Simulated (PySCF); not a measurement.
CaI₃⁻, singlet, geometry in Å:

```xyz
4

Ca     0.0000     0.0000     0.0000
I      0.0000     0.0000     2.9328
I      2.5399     0.0000    -1.4664
I     -2.5399     0.0000    -1.4664
```

Unscaled harmonic wavenumbers and double-harmonic intensities, PBE0/def2-SVPD (ECP) with PySCF 2.14.0, isolated molecule. The structure is the lowest point that the starts tried gave, with the shape that electron-pair counting expects. Degenerate modes count as one line, with their intensities summed. Lorentzian lines of 4 cm⁻¹ full width. Close modes add up in the curve.

### Which lines are the most intense, and is the structure a minimum?

The most intense lines (point group D3h) lie at 234.1 cm⁻¹ (165.6 km/mol, e') and 77.8 cm⁻¹ (18.4 km/mol, a2''). It has no imaginary mode, so it is a minimum at this level, though its softest mode (35.3 cm⁻¹) is uncertain.

```tsv
cm⁻¹	km/mol	symmetry
35.3	0.9	e' (×2)
77.8	18.4	a2''
103.4	0.0	a1'
234.1	165.6	e' (×2)
```

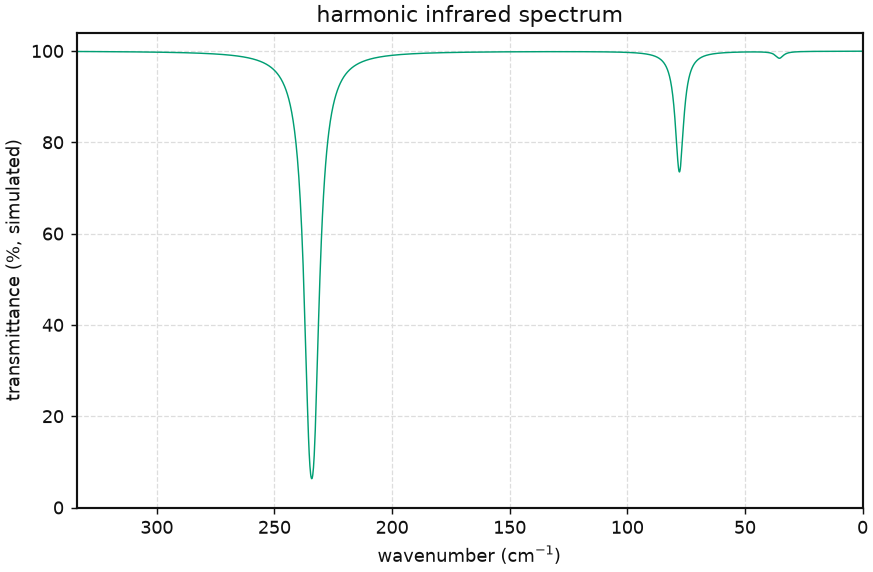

Note: double-zeta basis on some or all atoms.

Time and hardware: one of the runs behind this, made with PySCF (4 atoms in its input), needed 66 s on 2 threads of Arm Neoverse V1. The host was shared with other jobs.
